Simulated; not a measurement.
## Molecular dynamics, with input and output: ZnN$_{2}$Cl$_{2}$ (part 2 of 2)

Continued. System: ZnN$_{2}$Cl$_{2}$ (Cmmm, 5 atoms in the cell). Method: DFT with PBE, PAW plane waves, no spin polarisation; cutoff 420 eV, 3×3×4 k-mesh, cold smearing of 0.15 eV. The structure is a generated one, with these elements put on the sites of a known structure type; it need not be a known phase.

Geometry of the input (Å; fractional positions):
```
3.9519  3.9519  0.0000
3.9519  -3.9519  0.0000
0.0000  0.0000  -3.9519
Zn 0.0000  0.0000  0.0000
N  0.2500  0.7500  0.0000
N  0.7500  0.2500  0.0000
Cl 0.2500  0.2500  0.5000
Cl 0.7500  0.7500  0.5000
```

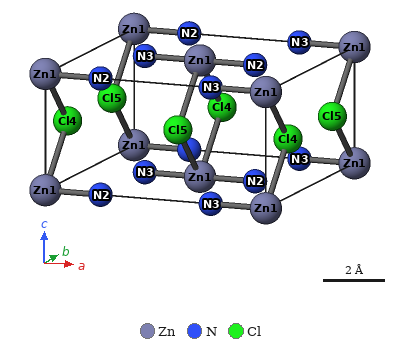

Fig. 1: The input geometry (ball-and-stick view of the cell 2 times as large as that of the calculation, set on its symmetry axes, seen slightly off an axis; atoms are numbered from 1 in the order of the input).

**The program's output, continued**
```
md step    17: t =    34.00 fs  T =   668.6 K  F+E_penalty+E_count = -6235.42588724 eV  E_kin = 0.432122 eV  conserved = -6234.13317729 eV  P_inst = -1.3611 GPa  V = 116.6439 Å³  selection 1  (12 SCF iters)
SCF 19 converged in 10 iterations: F = -6235.441703 eV  dr2 = 3.33e-9
md step    18: t =    36.00 fs  T =   705.6 K  F+E_penalty+E_count = -6235.44170314 eV  E_kin = 0.456003 eV  conserved = -6234.13286062 eV  P_inst = -1.1800 GPa  V = 116.0602 Å³  selection 1  (10 SCF iters)
SCF 20 converged in 10 iterations: F = -6235.460554 eV  dr2 = 1.59e-9
md step    19: t =    38.00 fs  T =   663.1 K  F+E_penalty+E_count = -6235.46055399 eV  E_kin = 0.428583 eV  conserved = -6234.13284131 eV  P_inst = -1.1290 GPa  V = 115.5190 Å³  selection 1  (10 SCF iters)
SCF 21 converged in 13 iterations: F = -6235.487216 eV  dr2 = 2.85e-9
md step    20: t =    40.00 fs  T =   625.0 K  F+E_penalty+E_count = -6235.48721570 eV  E_kin = 0.403926 eV  conserved = -6234.13269173 eV  P_inst = -1.1508 GPa  V = 115.0485 Å³  selection 1  (13 SCF iters)
SCF 22 converged in 9 iterations: F = -6235.525042 eV  dr2 = 3.51e-9
md step    21: t =    42.00 fs  T =   700.8 K  F+E_penalty+E_count = -6235.52504183 eV  E_kin = 0.452946 eV  conserved = -6234.13275906 eV  P_inst = -1.2034 GPa  V = 114.6190 Å³  selection 1  (9 SCF iters)
SCF 23 converged in 10 iterations: F = -6235.571310 eV  dr2 = 1.19e-9
md step    22: t =    44.00 fs  T =   791.1 K  F+E_penalty+E_count = -6235.57131023 eV  E_kin = 0.511320 eV  conserved = -6234.13322937 eV  P_inst = -1.3132 GPa  V = 114.1394 Å³  selection 1  (10 SCF iters)
SCF 24 converged in 8 iterations: F = -6235.625202 eV  dr2 = 4.63e-9
md step    23: t =    46.00 fs  T =   810.5 K  F+E_penalty+E_count = -6235.62520173 eV  E_kin = 0.523858 eV  conserved = -6234.13345926 eV  P_inst = -1.5260 GPa  V = 113.6304 Å³  selection 1  (8 SCF iters)
SCF 25 converged in 10 iterations: F = -6235.684945 eV  dr2 = 4.23e-9
md step    24: t =    48.00 fs  T =   871.6 K  F+E_penalty+E_count = -6235.68494460 eV  E_kin = 0.563305 eV  conserved = -6234.13356767 eV  P_inst = -1.6882 GPa  V = 113.1123 Å³  selection 1  (10 SCF iters)
SCF 26 converged in 16 iterations: F = -6235.747949 eV  dr2 = 7.59e-10
md step    25: t =    50.00 fs  T =   966.4 K  F+E_penalty+E_count = -6235.74794890 eV  E_kin = 0.624555 eV  conserved = -6234.13354467 eV  P_inst = -1.8065 GPa  V = 112.5629 Å³  selection 2  (16 SCF iters)
SCF 27 converged in 12 iterations: F = -6235.811546 eV  dr2 = 4.67e-9
md step    26: t =    52.00 fs  T =  1112.6 K  F+E_penalty+E_count = -6235.81154609 eV  E_kin = 0.719059 eV  conserved = -6234.13311210 eV  P_inst = -1.8565 GPa  V = 111.9747 Å³  selection 2  (12 SCF iters)
SCF 28 converged in 11 iterations: F = -6235.875570 eV  dr2 = 8.91e-10
md step    27: t =    54.00 fs  T =   970.8 K  F+E_penalty+E_count = -6235.87556958 eV  E_kin = 0.627404 eV  conserved = -6234.13300707 eV  P_inst = -1.9964 GPa  V = 111.4156 Å³  selection 2  (11 SCF iters)
SCF 29 converged in 9 iterations: F = -6235.941330 eV  dr2 = 3.20e-9
md step    28: t =    56.00 fs  T =  1123.6 K  F+E_penalty+E_count = -6235.94132960 eV  E_kin = 0.726195 eV  conserved = -6234.13274165 eV  P_inst = -1.8835 GPa  V = 110.8984 Å³  selection 2  (9 SCF iters)
SCF 30 converged in 9 iterations: F = -6236.018193 eV  dr2 = 2.01e-9
md step    29: t =    58.00 fs  T =  1417.8 K  F+E_penalty+E_count = -6236.01819254 eV  E_kin = 0.916295 eV  conserved = -6234.13261857 eV  P_inst = -1.6068 GPa  V = 110.3363 Å³  selection 2  (9 SCF iters)
SCF 31 converged in 12 iterations: F = -6236.110847 eV  dr2 = 2.50e-9
md step    30: t =    60.00 fs  T =  1629.7 K  F+E_penalty+E_count = -6236.11084674 eV  E_kin = 1.053251 eV  conserved = -6234.13221994 eV  P_inst = -1.2808 GPa  V = 109.6905 Å³  selection 2  (12 SCF iters)
SCF 32 converged in 10 iterations: F = -6236.224511 eV  dr2 = 6.78e-10
md step    31: t =    62.00 fs  T =  1973.4 K  F+E_penalty+E_count = -6236.22451148 eV  E_kin = 1.275395 eV  conserved = -6234.13171582 eV  P_inst = -0.8159 GPa  V = 109.0192 Å³  selection 2  (10 SCF iters)
SCF 33 converged in 10 iterations: F = -6236.372950 eV  dr2 = 1.12e-9
md step    32: t =    64.00 fs  T =  2181.9 K  F+E_penalty+E_count = -6236.37295038 eV  E_kin = 1.410150 eV  conserved = -6234.13084605 eV  P_inst = -0.3869 GPa  V = 108.3181 Å³  selection 2  (10 SCF iters)
SCF 34 converged in 9 iterations: F = -6236.555108 eV  dr2 = 3.11e-9
md step    33: t =    66.00 fs  T =  2257.8 K  F+E_penalty+E_count = -6236.55510838 eV  E_kin = 1.459208 eV  conserved = -6234.13102157 eV  P_inst = 0.0004 GPa  V = 107.5923 Å³  selection 2  (9 SCF iters)
SCF 35 converged in 10 iterations: F = -6236.763446 eV  dr2 = 3.43e-9
md step    34: t =    68.00 fs  T =  2688.5 K  F+E_penalty+E_count = -6236.76344633 eV  E_kin = 1.737591 eV  conserved = -6234.13134740 eV  P_inst = 0.6184 GPa  V = 106.8993 Å³  selection 2  (10 SCF iters)
SCF 36 converged in 11 iterations: F = -6237.007480 eV  dr2 = 2.23e-10
md step    35: t =    70.00 fs  T =  3082.2 K  F+E_penalty+E_count = -6237.00747985 eV  E_kin = 1.992041 eV  conserved = -6234.13233044 eV  P_inst = 1.2015 GPa  V = 106.2646 Å³  selection 2  (11 SCF iters)
SCF 37 converged in 10 iterations: F = -6237.278394 eV  dr2 = 1.41e-9
md step    36: t =    72.00 fs  T =  3656.2 K  F+E_penalty+E_count = -6237.27839450 eV  E_kin = 2.363021 eV  conserved = -6234.13424438 eV  P_inst = 1.9804 GPa  V = 105.6773 Å³  selection 2  (10 SCF iters)
SCF 38 converged in 10 iterations: F = -6237.567196 eV  dr2 = 5.28e-10
md step    37: t =    74.00 fs  T =  4381.4 K  F+E_penalty+E_count = -6237.56719600 eV  E_kin = 2.831717 eV  conserved = -6234.13780319 eV  P_inst = 3.0737 GPa  V = 105.1027 Å³  selection 2  (10 SCF iters)
SCF 39 converged in 10 iterations: F = -6237.832014 eV  dr2 = 1.05e-9
md step    38: t =    76.00 fs  T =  4695.1 K  F+E_penalty+E_count = -6237.83201437 eV  E_kin = 3.034450 eV  conserved = -6234.14324327 eV  P_inst = 4.2254 GPa  V = 104.5285 Å³  selection 2  (10 SCF iters)
SCF 40 converged in 9 iterations: F = -6237.988141 eV  dr2 = 2.61e-9
md step    39: t =    78.00 fs  T =  4596.7 K  F+E_penalty+E_count = -6237.98814078 eV  E_kin = 2.970833 eV  conserved = -6234.14943678 eV  P_inst = 5.6138 GPa  V = 103.9766 Å³  selection 2  (9 SCF iters)
Crystal: 5 atoms, lattice volume = 103.495 Å³
iter 1 solved again at ethr=5.76e-4 eV; its pass at ethr=3.10e-3 eV (dr2=2.07e-1 eV) is discarded
SCF iter   1: F=—  HF=-6238.011795 eV  |F-HF|=—  |Δ(HF+E_count)|=         —  Δρ=1.73e-2  dr2=2.13e-1  ethr=5.76e-4  ⟨swp⟩=1.0  Hψ=2719  notcnv=0
preconditioner: auto → LDOS  [metal: Δε(μ)=0.064 eV  Ē_g=10.348 eV  σ=0.150 eV  W_gap=0.31  n_scr=18 (ndim 8)  ℏωp=21.9 eV  f_vac=0.221  D(μ)=6.12/eV (n_scr^D=62)  β→1.0]
SCF iter   2: F=—  HF=-6237.981626 eV  |F-HF|=—  |Δ(HF+E_count)|=   3.02e-2  S|Δr|=    0.00e0  Δρ=6.88e-3  dr2=4.43e-2  ethr=5.76e-4  ⟨swp⟩=3.0  Hψ=864  notcnv=0
SCF iter   3: F=—  HF=-6237.981849 eV  |F-HF|=—  |Δ(HF+E_count)|=   2.23e-4  S|Δr|=    0.00e0  Δρ=4.62e-3  dr2=2.10e-2  ethr=1.23e-4  ⟨swp⟩=2.0  Hψ=683  notcnv=0
SCF iter   4: F=—  HF=-6237.980085 eV  |F-HF|=—  |Δ(HF+E_count)|=   1.76e-3  S|Δr|=    0.00e0  Δρ=3.19e-3  dr2=9.65e-3  ethr=5.82e-5  ⟨swp⟩=2.5  Hψ=804  notcnv=0
SCF iter   5: F=—  HF=-6237.978494 eV  |F-HF|=—  |Δ(HF+E_count)|=   1.59e-3  S|Δr|=    0.00e0  Δρ=1.22e-3  dr2=1.58e-3  ethr=2.68e-5  ⟨swp⟩=2.2  Hψ=599  notcnv=0
SCF iter   6: F=—  HF=-6237.978476 eV  |F-HF|=—  |Δ(HF+E_count)|=   1.85e-5  S|Δr|=    0.00e0  Δρ=5.58e-4  dr2=4.72e-4  ethr=4.38e-6  ⟨swp⟩=2.1  Hψ=693  notcnv=0
SCF iter   7: F=—  HF=-6237.978453 eV  |F-HF|=—  |Δ(HF+E_count)|=   2.32e-5  S|Δr|=    0.00e0  Δρ=3.53e-4  dr2=1.93e-4  ethr=1.31e-6  ⟨swp⟩=1.0  Hψ=437  notcnv=0
SCF iter   8: F=—  HF=-6237.978441 eV  |F-HF|=—  |Δ(HF+E_count)|=   1.22e-5  S|Δr|=    0.00e0  Δρ=1.67e-4  dr2=3.47e-5  ethr=5.35e-7  ⟨swp⟩=1.0  Hψ=437  notcnv=0
SCF iter   9: F=—  HF=-6237.978416 eV  |F-HF|=—  |Δ(HF+E_count)|=   2.46e-5  S|Δr|=    0.00e0  Δρ=6.66e-5  dr2=7.14e-6  ethr=9.65e-8  ⟨swp⟩=2.2  Hψ=547  notcnv=0
SCF iter  10: F=—  HF=-6237.978417 eV  |F-HF|=—  |Δ(HF+E_count)|=   5.97e-7  S|Δr|=    0.00e0  Δρ=2.71e-5  dr2=9.15e-7  ethr=1.98e-8  ⟨swp⟩=1.0  Hψ=437  notcnv=0
SCF iter  11: F=—  HF=-6237.978416 eV  |F-HF|=—  |Δ(HF+E_count)|=   8.08e-7  S|Δr|=    0.00e0  Δρ=1.16e-5  dr2=2.08e-7  ethr=2.54e-9  ⟨swp⟩=2.2  Hψ=748  notcnv=0
SCF iter  12: F=—  HF=-6237.978416 eV  |F-HF|=—  |Δ(HF+E_count)|=   1.83e-8  S|Δr|=    0.00e0  Δρ=2.85e-6  dr2=8.55e-9  ethr=5.78e-10  ⟨swp⟩=1.5  Hψ=580  notcnv=0
SCF iter  13: F=-6237.978416 eV  HF=-6237.978416 eV  |F-HF|=3.17e-9  |Δ(HF+E_count)|=   2.43e-9  S|Δr|=    0.00e0  Δρ=1.87e-6  dr2=2.70e-9  ethr=1.39e-11  ⟨swp⟩=4.8  Hψ=1643  notcnv=0
SCF 41 converged in 13 iterations: F = -6237.978416 eV  dr2 = 2.70e-9
md step    40: t =    80.00 fs  T =  4611.3 K  F+E_penalty+E_count = -6237.97841572 eV  E_kin = 2.980270 eV  conserved = -6234.14964854 eV  P_inst = 7.6807 GPa  V = 103.4951 Å³  selection 2  (13 SCF iters)
Basis set: ecut = 420 eV, 2045 PW (Γ), exchange–correlation on 72×72×50 points (8 copies of the dense FFT grid, shifted against one another)
Initial wavefunctions: pseudopotential atomic-orbital guess (no wavefunctions were taken with the density)
iter 1 solved again at ethr=1.58e-6 eV; its pass at ethr=3.10e-3 eV (dr2=5.70e-4 eV) is discarded
SCF iter   1: F=—  HF=-6237.978568 eV  |F-HF|=—  |Δ(HF+E_count)|=         —  Δρ=7.00e-6  dr2=1.28e-8  ethr=1.58e-6  ⟨swp⟩=3.0  Hψ=3344  notcnv=0
eigensolver tolerance schedule: the retry pair's looser diagonalisation over-reported the residual by 44592.86 of it (diagonalisation noise at an unbounded share of the residual, at the tolerance the schedule requests for it); recorded, not acted on — ethr = c·dr2/N_el stays at c = 1.0e-1
preconditioner: auto → LDOS  [metal: Δε(μ)=0.056 eV  Ē_g=10.377 eV  σ=0.150 eV  W_gap=0.26  n_scr=18 (ndim 8)  ℏωp=21.9 eV  f_vac=0.220  D(μ)=6.06/eV (n_scr^D=62)  β→1.0]
SCF iter   2: F=—  HF=-6237.978534 eV  |F-HF|=—  |Δ(HF+E_count)|=   3.48e-5  S|Δr|=    0.00e0  Δρ=3.50e-6  dr2=9.13e-9  ethr=3.55e-11  ⟨swp⟩=3.5  Hψ=1179  notcnv=0
SCF iter   3: F=-6237.978534 eV  HF=-6237.978534 eV  |F-HF|=6.66e-10  |Δ(HF+E_count)|=   3.93e-9  S|Δr|=    0.00e0  Δρ=1.05e-6  dr2=9.58e-10  ethr=1.39e-11  ⟨swp⟩=2.3  Hψ=1635  notcnv=0
SCF 42 converged in 3 iterations: F = -6237.978534 eV  dr2 = 9.58e-10
SCF converged after 3 iterations
Stability not checked: this state was not tested for a lower state beside it, because cold or Methfessel-Paxton smearing, or corrected tetrahedra, fill the levels in a way that the test cannot read (fill_not_monotonic; see scf.lower_state_search)
Free energy (F): -6237.978534 eV
Harris-Foulkes:  -6237.978534 eV  (|F-HF|=6.66e-10)
Internal energy: -6237.964035 eV  (E = F + TS)
E sigma→0 (E₀):  -6237.973701 eV
Entropy (-TS):   -0.014499 eV (-2.900 meV/atom)
Fermi energy:    3.251649 eV
--- Per-component energies (eV) ---
  E_band       = -150.282111
  E_kinetic    = 701.647116
  E_local      = -3783.228080  (includes V_loc(G=0)·N_el)
  E_nonlocal   = 766.116751
  E_hartree    = 1515.715723
  E_xc         = -466.200640
  E_vxc        = -441.436571  (∫ρ·V_xc dr)
  E_paw        = -3397.721554  (= ΣΔE_a)
  E_vpaw       = -424.813194  (= ΣTr[D̂ρ^β])
  E_aug_tail   = -0.000017  (compensation charges beyond the density's cutoff)
  E_ewald      = -1574.293333
  E_smearing   = -0.014499  (= −TS)
  E_closure    = -0.000000  (closes the sum)
  Σ components = -6237.978534   (vs F -6237.978534, Δ=0.00e0)
--- Forces (eV/Å), atoms counted from 1 ---
  atom   1  Zn     1.71101992     0.92143856     1.08605080
  atom   2  N      0.41145477    -1.84281817     1.26977346
  atom   3  N      1.60806398    -1.98208098     2.00675291
  atom   4  Cl    -0.26381542     0.31423361    -0.86816985
  atom   5  Cl    -3.46673016     2.58924451    -3.49441704
  max |Σ_I F_I| component: 1.75e-5 eV/Å
--- Stress (GPa, compression-positive) ---
        4.583016      -1.009966       4.527162
       -1.009966       2.401160       0.203552
        4.527162       0.203553       6.831770
  P = ⅓ Tr σ = 4.6053 GPa (46.053 kbar)
--- MD trajectory: 40 steps, t = 0.0 → 80.0 fs ---
  final state: T = 4611.3 K   F+E_penalty+E_count = -6237.97841572 eV   E_kin = 2.980270 eV
  conserved energy: peak-to-peak 1.880e-2 eV (3.760e-3 eV/atom) at the most on one of 2 selections of grids, which stood over 30.0 fs
  cell: V = 103.4951 Å³ at the end; means of 41 rows, the approach among them: V = 114.5891 Å³, P_inst = -1.6373 GPa
  mean static stress (GPa): xx -3.3530  yy -1.9341  zz -2.3032  yz 2.2239  xz -0.1233  xy 1.8573
  the result is of one more SCF, on plane waves selected at the last cell: its energy does not rank with the rows'
```

**Key numbers**

```json
{"quantity": "outcome", "value": "finished"}
{"quantity": "mean temperature over the second half", "value": "2150 K"}
{"quantity": "trajectory", "value": "40 steps, 80 fs"}
{"quantity": "ensemble", "value": "npt_langevin"}
{"quantity": "temperature in the input", "value": "900.0 K"}
{"quantity": "time step", "value": "2.0 fs"}
{"quantity": "space group of the start (tolerance 0.01 Å)", "value": "Cmmm (65)"}
{"quantity": "electrons treated", "value": "36"}
{"quantity": "potential energy (free energy of the electrons) (last step)", "value": "−6237.9785 eV"}
{"quantity": "Fermi energy (last step)", "value": "3.252 eV"}
{"quantity": "pressure (without the kinetic term) (last step)", "value": "4.61 GPa"}
{"quantity": "largest force (length of the vector) (last step)", "value": "5.562 eV/Å"}
{"quantity": "wall time", "value": "71 s (CPU time 2.2 min)"}
{"quantity": "peak memory", "value": "0.43 GiB"}
```

So short a trajectory is not equilibrated. The logged temperature at the start can lie below the typed one, since it is counted over all degrees of freedom.
